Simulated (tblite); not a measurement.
## C2Cl3F: molecular dynamics

The run: molecular dynamics of C2Cl3F (trichlorofluoroethylene). Method and program: GFN2-xTB Langevin dynamics, gas phase (tblite 0.8.0).

Some settings of this run were made unusual or wrong on purpose.

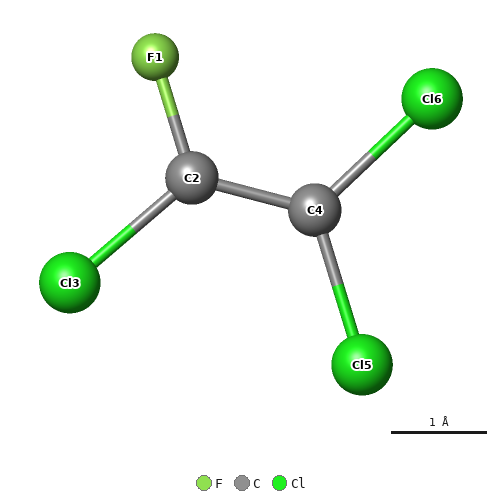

Figure 1. The input geometry (ball-and-stick view, seen at a tilt; atoms are numbered from 1 in the order of the input).

**The input**
```
{"job": {"dt": 0.01, "steps": 8000, "equilibration": 400, "friction": 0.005, "h_mass": 4.0, "temperature": 400, "xc": "GFN2-xTB", "basis": "xTB", "kind": "md"}, "charge": 0, "multiplicity": 1}
F     -1.544847     0.236769    -0.946583
C     -0.686303    -0.031363     0.040311
Cl    -1.432714    -0.479071     1.507264
C      0.634212     0.055416    -0.146776
Cl     1.734489    -0.287149     1.115844
Cl     1.307652     0.513359    -1.656359
```

The first line tells a small driver script what to run in tblite; the rest is the geometry in Å.

Run as:
```bash
OMP_NUM_THREADS=1 python <driver script> task.json out
```

**Output**
```
t/fs     T/K   E - E0/eV
     0.0    361.6     0.0000
     3.5    260.8     0.0469
     7.0    171.6     0.1104
    10.5    160.1     0.1192
    14.0    172.0     0.1011
    17.5    150.6     0.1182
    21.0     97.0     0.1612
    24.5    125.1     0.1560
    28.0    208.3     0.1140
    31.5    212.2     0.0913
    35.0    234.9     0.0909
    38.5    233.5     0.0891
    42.0    228.0     0.0825
    45.5    287.6     0.0633
    49.0    271.2     0.0613
    52.5    266.2     0.0648
    56.0    207.2     0.0714
    59.5    186.5     0.0724
    63.0    190.7     0.0656
    66.5    211.1     0.0685
    70.0    207.6     0.0523
    73.5    207.0     0.0375
    77.0    193.8     0.0495
    80.5    177.0     0.0625
    84.0    189.2     0.0613
```

**Trajectory as extended XYZ (Å, eV, eV/Å), 25 frames, from step=0 to step=8400**
```
6
Properties=species:S:1:pos:R:3:forces:R:3 step=0 time_fs=0.0 energy=-615.73775 temperature=361.6
F    -1.5448    0.2368   -0.9466   -0.0010   0.0000  -0.0010
C    -0.6863   -0.0314    0.0403    0.0000   0.0000   0.0000
Cl   -1.4327   -0.4791    1.5073    0.0000   0.0000   0.0000
C     0.6342    0.0554   -0.1468    0.0000   0.0000  -0.0010
Cl    1.7345   -0.2871    1.1158    0.0000   0.0000   0.0000
Cl    1.3077    0.5134   -1.6564    0.0000   0.0000   0.0010
6
Properties=species:S:1:pos:R:3:forces:R:3 step=350 time_fs=3.5 energy=-615.69089 temperature=260.8
F    -1.5384    0.2439   -0.9636    0.5380  -0.2910   0.8390
C    -0.6802   -0.0597    0.0655   -0.0530   0.5820  -1.3220
Cl   -1.4209   -0.4796    1.5131   -0.2010  -0.1000   0.2460
C     0.6435    0.0798   -0.1333   -0.7480  -0.1220  -0.3010
Cl    1.7119   -0.2895    1.1087    0.5220  -0.0860   0.4460
Cl    1.3096    0.5111   -1.6587   -0.0590   0.0170   0.0920
6
Properties=species:S:1:pos:R:3:forces:R:3 step=700 time_fs=7.0 energy=-615.62740 temperature=171.6
F    -1.5276    0.2477   -0.9734    0.6190  -0.4440   1.1490
C    -0.6759   -0.0837    0.0754   -0.0780   0.9370  -1.9060
Cl   -1.4098   -0.4805    1.5197   -0.3160  -0.1520   0.3490
C     0.6448    0.0979   -0.1285   -0.9880  -0.2220  -0.4880
Cl    1.6924   -0.2923    1.1030    0.8700  -0.1410   0.7180
Cl    1.3113    0.5113   -1.6636   -0.1070   0.0220   0.1780
6
Properties=species:S:1:pos:R:3:forces:R:3 step=1050 time_fs=10.5 energy=-615.61852 temperature=160.1
F    -1.5113    0.2461   -0.9746    0.3350  -0.4640   1.0020
C    -0.6725   -0.1021    0.0672   -0.2930   1.0180  -1.7180
Cl   -1.3975   -0.4788    1.5273   -0.3120  -0.1500   0.2440
C     0.6377    0.1107   -0.1342   -0.5470  -0.3140  -0.4440
Cl    1.6805   -0.2935    1.0982    0.9400  -0.1230   0.7250
Cl    1.3117    0.5142   -1.6690   -0.1220   0.0340   0.1920
6
Properties=species:S:1:pos:R:3:forces:R:3 step=1400 time_fs=14.0 energy=-615.63666 temperature=172.0
F    -1.4909    0.2435   -0.9702   -0.3450  -0.3220   0.4000
C    -0.6752   -0.1114    0.0455   -0.1720   0.8530  -0.8640
Cl   -1.3879   -0.4745    1.5372   -0.2170  -0.1010  -0.0490
C     0.6274    0.1189   -0.1465    0.0740  -0.4230  -0.1880
Cl    1.6740   -0.2965    1.0968    0.7810  -0.0480   0.5170
Cl    1.3135    0.5168   -1.6755   -0.1210   0.0410   0.1830
6
Properties=species:S:1:pos:R:3:forces:R:3 step=1750 time_fs=17.5 energy=-615.61953 temperature=150.6
F    -1.4761    0.2360   -0.9612   -1.2860  -0.0200  -0.5670
C    -0.6803   -0.1127    0.0203    0.2850   0.4860   0.4000
Cl   -1.3789   -0.4696    1.5474   -0.1130  -0.0470  -0.3530
C     0.6175    0.1225   -0.1604    0.6750  -0.4990   0.0980
Cl    1.6714   -0.3008    1.0972    0.5530   0.0400   0.2520
Cl    1.3154    0.5201   -1.6824   -0.1130   0.0400   0.1700
6
Properties=species:S:1:pos:R:3:forces:R:3 step=2100 time_fs=21.0 energy=-615.57659 temperature=97.0
F    -1.4723    0.2257   -0.9549   -1.9170   0.1900  -1.2260
C    -0.6824   -0.1169    0.0044    0.5950   0.2400   1.2510
Cl   -1.3733   -0.4636    1.5565   -0.0260  -0.0190  -0.5640
C     0.6109    0.1221   -0.1742    1.1580  -0.5480   0.3300
Cl    1.6741   -0.3058    1.0980    0.3330   0.1250  -0.0140
Cl    1.3185    0.5240   -1.6917   -0.1430   0.0130   0.2230
6
Properties=species:S:1:pos:R:3:forces:R:3 step=2450 time_fs=24.5 energy=-615.58178 temperature=125.1
F    -1.4819    0.2182   -0.9519   -1.7560   0.1320  -1.0690
C    -0.6795   -0.1233    0.0032    0.6370   0.3460   1.1050
Cl   -1.3687   -0.4568    1.5628    0.0420  -0.0190  -0.6430
C     0.6148    0.1211   -0.1877    1.0430  -0.6100   0.4990
Cl    1.6814   -0.3080    1.0962    0.2180   0.1760  -0.1870
Cl    1.3225    0.5311   -1.7030   -0.1840  -0.0270   0.2950
6
Properties=species:S:1:pos:R:3:forces:R:3 step=2800 time_fs=28.0 energy=-615.62372 temperature=208.3
F    -1.5016    0.2131   -0.9529   -0.9710  -0.0970  -0.3360
C    -0.6697   -0.1243    0.0109    0.1710   0.5840   0.4150
Cl   -1.3629   -0.4489    1.5696    0.1120  -0.0130  -0.6930
C     0.6277    0.1145   -0.1960    0.6470  -0.5760   0.4610
Cl    1.6907   -0.3081    1.0913    0.2420   0.1750  -0.2150
Cl    1.3229    0.5387   -1.7144   -0.2010  -0.0720   0.3680
6
Properties=species:S:1:pos:R:3:forces:R:3 step=3150 time_fs=31.5 energy=-615.64650 temperature=212.2
F    -1.5283    0.2069   -0.9536   -0.0650  -0.3090   0.4200
C    -0.6584   -0.1226    0.0222   -0.1920   0.8020  -0.3540
Cl   -1.3586   -0.4414    1.5735    0.1790  -0.0110  -0.6900
C     0.6464    0.1034   -0.2028   -0.0500  -0.5110   0.3840
Cl    1.7029   -0.3075    1.0845    0.3200   0.1450  -0.1750
Cl    1.3208    0.5459   -1.7256   -0.1910  -0.1160   0.4150
6
Properties=species:S:1:pos:R:3:forces:R:3 step=3500 time_fs=35.0 energy=-615.64690 temperature=234.9
F    -1.5534    0.1986   -0.9493    0.5850  -0.3870   0.8230
C    -0.6461   -0.1147    0.0287   -0.5800   0.8150  -0.7320
Cl   -1.3534   -0.4350    1.5718    0.2230  -0.0180  -0.6320
C     0.6630    0.0880   -0.2051   -0.4130  -0.3310   0.1200
Cl    1.7168   -0.3067    1.0773    0.3900   0.1050  -0.1120
Cl    1.3189    0.5542   -1.7378   -0.2040  -0.1840   0.5330
6
Properties=species:S:1:pos:R:3:forces:R:3 step=3850 time_fs=38.5 energy=-615.64862 temperature=233.5
F    -1.5738    0.1887   -0.9382    0.9290  -0.3300   0.8430
C    -0.6349   -0.0976    0.0261   -0.8410   0.6370  -0.6720
Cl   -1.3502   -0.4270    1.5655    0.2870  -0.0160  -0.5740
C     0.6780    0.0710   -0.2084   -0.6470  -0.1040  -0.1870
Cl    1.7293   -0.3038    1.0687    0.4610   0.0560  -0.0250
Cl    1.3163    0.5602   -1.7513   -0.1890  -0.2430   0.6150
6
Properties=species:S:1:pos:R:3:forces:R:3 step=4200 time_fs=42.0 energy=-615.65525 temperature=228.0
F    -1.5873    0.1782   -0.9259    1.0100  -0.2130   0.6370
C    -0.6271   -0.0774    0.0162   -0.8770   0.3870  -0.3720
Cl   -1.3441   -0.4203    1.5579    0.3480  -0.0030  -0.5360
C     0.6895    0.0565   -0.2174   -0.8120   0.0690  -0.3270
Cl    1.7415   -0.2964    1.0597    0.4670   0.0260   0.0050
Cl    1.3129    0.5642   -1.7625   -0.1360  -0.2670   0.5930
6
Properties=species:S:1:pos:R:3:forces:R:3 step=4550 time_fs=45.5 energy=-615.67447 temperature=287.6
F    -1.5954    0.1648   -0.9113    0.7120  -0.0320   0.1220
C    -0.6281   -0.0578   -0.0006   -0.6070   0.0690   0.2450
Cl   -1.3351   -0.4147    1.5489    0.3640   0.0010  -0.4540
C     0.6902    0.0407   -0.2295   -0.6860   0.2080  -0.3290
Cl    1.7586   -0.2857    1.0494    0.3010   0.0250  -0.0860
Cl    1.3078    0.5642   -1.7698   -0.0830  -0.2710   0.5020
6
Properties=species:S:1:pos:R:3:forces:R:3 step=4900 time_fs=49.0 energy=-615.67647 temperature=271.2
F    -1.5995    0.1531   -0.8966    0.1170   0.1650  -0.5770
C    -0.6384   -0.0411   -0.0127    0.4150  -0.1880   0.8010
Cl   -1.3274   -0.4131    1.5366    0.3200  -0.0200  -0.2450
C     0.6884    0.0287   -0.2435   -0.8850   0.2520  -0.1260
Cl    1.7797   -0.2766    1.0364    0.0710   0.0380  -0.2170
Cl    1.3018    0.5625   -1.7743   -0.0380  -0.2480   0.3640
6
Properties=species:S:1:pos:R:3:forces:R:3 step=5250 time_fs=52.5 energy=-615.67295 temperature=266.2
F    -1.6009    0.1451   -0.8874   -0.3170   0.2730  -1.0020
C    -0.6427   -0.0327   -0.0168    0.5130  -0.3360   1.0990
Cl   -1.3199   -0.4150    1.5266    0.2690  -0.0520  -0.0350
C     0.6746    0.0213   -0.2607   -0.2280   0.2560   0.1650
Cl    1.8020   -0.2682    1.0205   -0.2160   0.0620  -0.4000
Cl    1.2961    0.5610   -1.7738   -0.0210  -0.2040   0.1740
6
Properties=species:S:1:pos:R:3:forces:R:3 step=5600 time_fs=56.0 energy=-615.66636 temperature=207.2
F    -1.6014    0.1417   -0.8851   -0.3670   0.2870  -1.0150
C    -0.6402   -0.0309   -0.0132   -0.2390  -0.3480   0.9770
Cl   -1.3132   -0.4199    1.5150    0.1910  -0.1030   0.2220
C     0.6573    0.0203   -0.2751    0.8900   0.2400   0.3630
Cl    1.8230   -0.2589    1.0039   -0.4510   0.0740  -0.5280
Cl    1.2914    0.5600   -1.7704   -0.0220  -0.1490  -0.0190
6
Properties=species:S:1:pos:R:3:forces:R:3 step=5950 time_fs=59.5 energy=-615.66531 temperature=186.5
F    -1.6049    0.1399   -0.8879   -0.0470   0.2240  -0.6830
C    -0.6362   -0.0338   -0.0011   -0.7920  -0.2320   0.3880
Cl   -1.3080   -0.4272    1.5054    0.0920  -0.1660   0.4970
C     0.6514    0.0244   -0.2832    1.2770   0.1970   0.5290
Cl    1.8396   -0.2467    0.9889   -0.5230   0.0610  -0.5220
Cl    1.2859    0.5602   -1.7668   -0.0070  -0.0840  -0.2080
6
Properties=species:S:1:pos:R:3:forces:R:3 step=6300 time_fs=63.0 energy=-615.67215 temperature=190.7
F    -1.6081    0.1398   -0.8961    0.3220   0.1440  -0.2820
C    -0.6387   -0.0363    0.0164   -0.2680  -0.0330  -0.5230
Cl   -1.3043   -0.4366    1.4974   -0.0670  -0.2470   0.8240
C     0.6593    0.0269   -0.2834    0.4410   0.1420   0.7330
Cl    1.8534   -0.2316    0.9745   -0.4460   0.0190  -0.3840
Cl    1.2789    0.5632   -1.7630    0.0180  -0.0250  -0.3680
6
Properties=species:S:1:pos:R:3:forces:R:3 step=6650 time_fs=66.5 energy=-615.66928 temperature=211.1
F    -1.6079    0.1418   -0.9053    0.5380   0.0890  -0.0120
C    -0.6434   -0.0369    0.0273    0.4610   0.1150  -1.1000
Cl   -1.3014   -0.4479    1.4946   -0.1820  -0.2910   0.9860
C     0.6707    0.0367   -0.2750   -0.5390   0.0860   0.7580
Cl    1.8657   -0.2165    0.9596   -0.3110  -0.0220  -0.1730
Cl    1.2729    0.5684   -1.7598    0.0330   0.0230  -0.4600
6
Properties=species:S:1:pos:R:3:forces:R:3 step=7000 time_fs=70.0 energy=-615.68545 temperature=207.6
F    -1.6008    0.1452   -0.9145    0.5810   0.0750   0.0910
C    -0.6426   -0.0324    0.0256    0.3570   0.0510  -0.8940
Cl   -1.2997   -0.4606    1.4969   -0.1720  -0.2390   0.8170
C     0.6732    0.0462   -0.2592   -0.5470   0.1460   0.3890
Cl    1.8789   -0.2032    0.9447   -0.2280  -0.0600   0.0250
Cl    1.2677    0.5724   -1.7572    0.0090   0.0270  -0.4290
6
Properties=species:S:1:pos:R:3:forces:R:3 step=7350 time_fs=73.5 energy=-615.70027 temperature=207.0
F    -1.5872    0.1486   -0.9198    0.4540   0.1100   0.0070
C    -0.6370   -0.0222    0.0170   -0.2480  -0.1850  -0.1980
Cl   -1.2990   -0.4740    1.5017   -0.0860  -0.1320   0.4950
C     0.6706    0.0512   -0.2411    0.0720   0.2870  -0.1300
Cl    1.8920   -0.1930    0.9313   -0.1810  -0.0940   0.1890
Cl    1.2615    0.5765   -1.7541   -0.0120   0.0130  -0.3630
6
Properties=species:S:1:pos:R:3:forces:R:3 step=7700 time_fs=77.0 energy=-615.68823 temperature=193.8
F    -1.5698    0.1487   -0.9235    0.2190   0.1670  -0.1820
C    -0.6300   -0.0131    0.0079   -0.8750  -0.4380   0.5410
Cl   -1.3009   -0.4905    1.5061    0.0160  -0.0180   0.1860
C     0.6681    0.0569   -0.2246    0.7470   0.4050  -0.6130
Cl    1.9019   -0.1856    0.9155   -0.0760  -0.1330   0.3970
Cl    1.2579    0.5785   -1.7518   -0.0310   0.0160  -0.3300
6
Properties=species:S:1:pos:R:3:forces:R:3 step=8050 time_fs=80.5 energy=-615.67529 temperature=177.0
F    -1.5518    0.1527   -0.9274   -0.0720   0.2070  -0.3820
C    -0.6284   -0.0104    0.0049   -0.7210  -0.5360   0.9100
Cl   -1.3014   -0.5073    1.5072    0.0450   0.0380   0.0480
C     0.6701    0.0681   -0.2136    0.7080   0.4040  -0.8230
Cl    1.9086   -0.1809    0.9003    0.0800  -0.1700   0.6210
Cl    1.2574    0.5794   -1.7490   -0.0400   0.0570  -0.3740
6
Properties=species:S:1:pos:R:3:forces:R:3 step=8400 time_fs=84.0 energy=-615.67649 temperature=189.2
F    -1.5346    0.1578   -0.9325   -0.3250   0.2190  -0.4840
C    -0.6332   -0.0117    0.0121    0.2720  -0.4520   0.7790
Cl   -1.3004   -0.5229    1.5067    0.0100   0.0380   0.0620
C     0.6778    0.0837   -0.2109   -0.1950   0.2860  -0.7410
Cl    1.9130   -0.1781    0.8841    0.2880  -0.2060   0.8420
Cl    1.2563    0.5839   -1.7489   -0.0490   0.1150  -0.4580
```

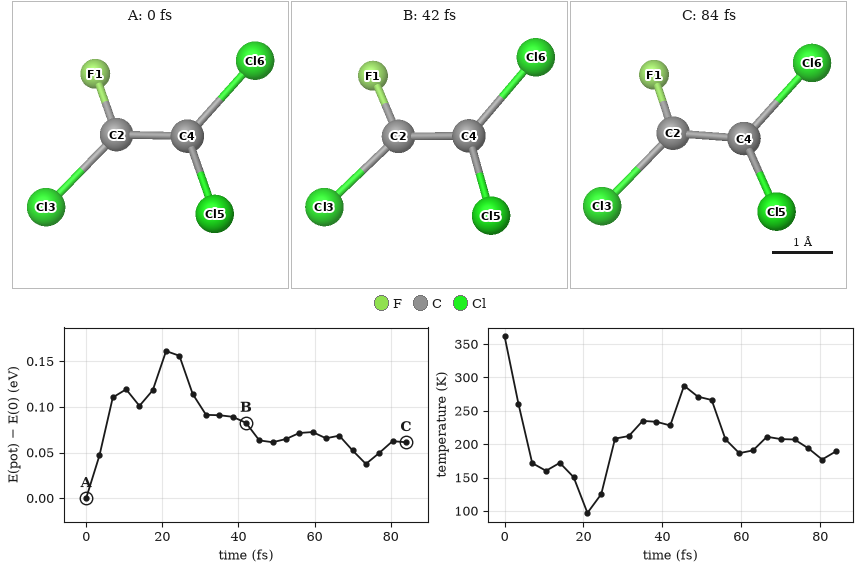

Figure 2. Frames of the molecular dynamics (ball-and-stick, seen at a tilt) above the curves, on which the letters mark them. The trajectory kept here has 25 frames over 84 fs. The temperature starts at 362 K, ranges from 97 to 362 K and averages 217 K over the second half. The potential energy ends 0.061 eV above its first value. After an unweighted best fit of the last frame on the first, the root-mean-square displacement is 0.05 Å, and Cl5 has moved furthest (0.08 Å).

**Outcome**

```tsv
quantity	value
outcome	finished
mean temperature over the second half	217 K
trajectory	25 frames kept, 84 fs
hardware	1 CPU thread, shared host
wall time	21 s
peak memory	0.43 GiB
```

Some settings of this run were drawn to be unusual or wrong. It finished; results that depend on the unusual settings are not reference values. So short a trajectory is not equilibrated.

Hardware: one thread of Arm Neoverse V2. The machine was shared with other jobs.
